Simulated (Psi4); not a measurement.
# CaI (SMILES [Ca][I]): UM06-L/def2-TZVPPD (core potential, sweep point 5)

Aim: the energy change on altering one bond length of CaI at UM06-L/def2-TZVPPD (core potential, sweep point 5), from 2 runs. 

Program for the calculation: Psi4 1.11.

6 further runs of the same task are left out: 6 that didn't finish.

## (1) The molecule

CaI: 2 atoms, total charge 0, spin state doublet. SMILES: `[Ca][I]`. Geometry: relaxed at PBE0-D4/def2-TZVP.

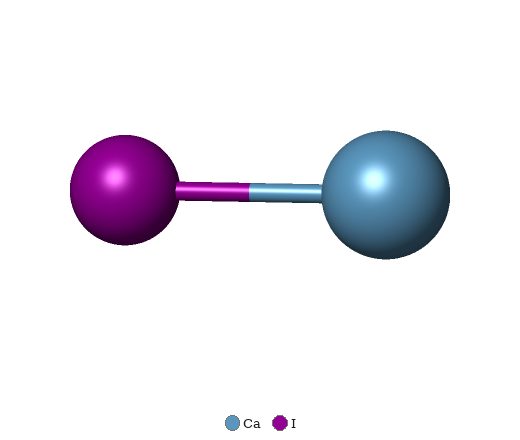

The structure, seen from a chosen angle (calcium blue, iodine purple).

## (2) A single-point energy at UM06-L/def2-TZVPPD (core potential, sweep point 5)

Input file calc.in:

```
memory 1.6 GB

molecule m {
  0 2
  Ca     0.00000000     0.00000000     0.09671618
  I      0.00000000     0.00000000     5.43489013
  units au
  symmetry c1
}

set basis def2-TZVPPD
set reference uks
set puream true
set scf_type pk
set dft_radial_points 99
set dft_spherical_points 590
set maxiter 150
set level_shift 0.3
set level_shift_cutoff 1e-09
set d_convergence 1e-06

energy_value = energy("m06-l")
print_variables()
```

Started as:

```console
psi4 -i calc.in -o calc.out -n 1
```

calc.out:

```text
[...]
    !!!  WARNING: ECP capability is in beta. Please check occupations closely.  !!!
[...]
  Running in c1 symmetry.
[...]
  Nuclear repulsion =   93.664988193200401
[...]
  Multiplicity = 2
[...]
  Nalpha       = 23
  Nbeta        = 22
[...]
    Number of basis functions: 95
[...]
   @UKS iter   1:  -974.56915820033498   -1.31626e+00   1.32082e-02 DIIS/ADIIS/SHIFT
[...]
   @UKS iter  35:  -975.49100291220884   -1.45229e-08   9.78017e-07 DIIS/SHIFT
[...]
   @S^2 Observed:                7.560481614E-01
[...]
    Orbital Energies [Eh]
    ---------------------
    Alpha Occupied:
       1A   -144.990773     2A    -15.375289     3A    -12.452167
       4A    -12.452167     5A    -12.450540     6A     -6.715590
       7A     -4.745261     8A     -4.744665     9A     -4.744665
      10A     -1.819816    11A     -1.819346    12A     -1.819346
      13A     -1.818767    14A     -1.818767    15A     -1.789114
      16A     -1.064428    17A     -1.064427    18A     -1.058140
      19A     -0.601764    20A     -0.248720    21A     -0.219887
      22A     -0.219887    23A     -0.138117
    Alpha Virtual:
      24A      0.236014    25A      0.236014    26A      0.237059
[...]
  @UKS Final Energy:  -975.49100291220884
   => Energetics <=
    Nuclear Repulsion Energy =             93.6649881932004007
    One-Electron Energy =               -1633.1520279952956116
    Two-Electron Energy =                 622.5124431692540838
    DFT Exchange-Correlation Energy =     -58.5164062793676223
    Empirical Dispersion Energy =           0.0000000000000000
    VV10 Nonlocal Energy =                  0.0000000000000000
    Total Energy =                       -975.4910029122088417
[...]
 Multipole Moments:
 ------------------------------------------------------------------------------------
     Multipole            Electronic (a.u.)      Nuclear  (a.u.)        Total (a.u.)
 ------------------------------------------------------------------------------------
 L = 1.  Multiply by 2.5417464519 to convert [e a0] to [Debye]
 Dipole X            :         -0.0001047            0.0000000           -0.0001047
 Dipole Y            :         -0.0002210            0.0000000           -0.0002210
 Dipole Z            :         47.7055818          -49.2342901           -1.5287084
 Magnitude           :                                                    1.5287084
[...]
```

Wall time 40 s (1 thread of Intel Xeon at 2.70GHz, shared host); peak memory 0.68 GiB.

## (3) The distorted shape

Input file calc.dat:

```
memory 1600 MB

molecule {
  0 2
  Ca     0.00000000     0.00000000    -2.57244638
  I      0.00000000     0.00000000     5.43489013
  units bohr
  symmetry c1
}

set globals {
  reference uks
  puream true
  scf_type pk
  dft_radial_points 99
  dft_spherical_points 590
  maxiter 100
}

E = energy("m06-l/def2-TZVPPD")
```

Started as:

```console
psi4 -n 1 calc.dat calc.out
```

calc.out:

```text
[...]
    !!!  WARNING: ECP capability is in beta. Please check occupations closely.  !!!
[...]
  Running in c1 symmetry.
[...]
  Nuclear repulsion =   62.442736030335759
[...]
  Multiplicity = 2
[...]
  Nalpha       = 23
  Nbeta        = 22
[...]
    Number of basis functions: 95
[...]
   @UKS iter   1:  -974.53596321272562   -1.52288e+00   1.28246e-02 ADIIS/DIIS
[...]
   @UKS iter  35:  -975.43275329571679   -1.73923e-08   2.89979e-07 DIIS
[...]
   @S^2 Observed:                7.668961236E-01
[...]
    Orbital Energies [Eh]
    ---------------------
    Alpha Occupied:
       1A   -145.064047     2A    -15.450105     3A    -12.526528
       4A    -12.526528     5A    -12.526125     6A     -6.678148
       7A     -4.711691     8A     -4.705204     9A     -4.705204
      10A     -1.857754    11A     -1.785155    12A     -1.783408
      13A     -1.783408    14A     -1.778095    15A     -1.778092
      16A     -1.130573    17A     -1.130573    18A     -1.126414
      19A     -0.556890    20A     -0.201908    21A     -0.175981
      22A     -0.173052    23A     -0.173052
    Alpha Virtual:
      24A     -0.109961    25A     -0.109960    26A     -0.108324
[...]
  @UKS Final Energy:  -975.43275329571679
   => Energetics <=
    Nuclear Repulsion Energy =             62.4427360303357588
    One-Electron Energy =               -1570.3931507374934426
    Two-Electron Energy =                 590.9386072016517346
    DFT Exchange-Correlation Energy =     -58.4209457902107872
    Empirical Dispersion Energy =           0.0000000000000000
    VV10 Nonlocal Energy =                  0.0000000000000000
    Total Energy =                       -975.4327532957167932
[...]
 Multipole Moments:
 ------------------------------------------------------------------------------------
     Multipole            Electronic (a.u.)      Nuclear  (a.u.)        Total (a.u.)
 ------------------------------------------------------------------------------------
 L = 1.  Multiply by 2.5417464519 to convert [e a0] to [Debye]
 Dipole X            :         -0.0000198            0.0000000           -0.0000198
 Dipole Y            :         -0.0000267            0.0000000           -0.0000267
 Dipole Z            :         69.8608639          -73.8521323           -3.9912684
 Magnitude           :                                                    3.9912684
[...]
```

It took 38 s on 1 thread of Intel Xeon at 2.70GHz, shared host; peak memory 0.66 GiB.

## (4) Outcome

At UM06-L/def2-TZVPPD (core potential, sweep point 5):

```
                                                          quantity          value
                                         first shape: total energy  -975.49100 Eh
                                        first shape: dipole moment         3.89 D
                   first shape: HOMO energy (highest over α and β)       -3.76 eV
                                                 first shape: ⟨S²⟩          0.756
                                     distorted shape: total energy  -975.43275 Eh
                                    distorted shape: dipole moment        10.14 D
               distorted shape: HOMO energy (highest over α and β)       -4.63 eV
                distorted shape: LUMO energy (lowest over α and β)       -4.25 eV
                                             distorted shape: ⟨S²⟩          0.767
energy change with the Ca1–I2 bond stretched from 2.825 to 4.237 Å       1.585 eV
```

In words: With the Ca1–I2 bond stretched from 2.825 to 4.237 Å the energy rises by 1.59 eV (153 kJ/mol). The first shape isn't relaxed at this level, so the change isn't measured from a minimum.
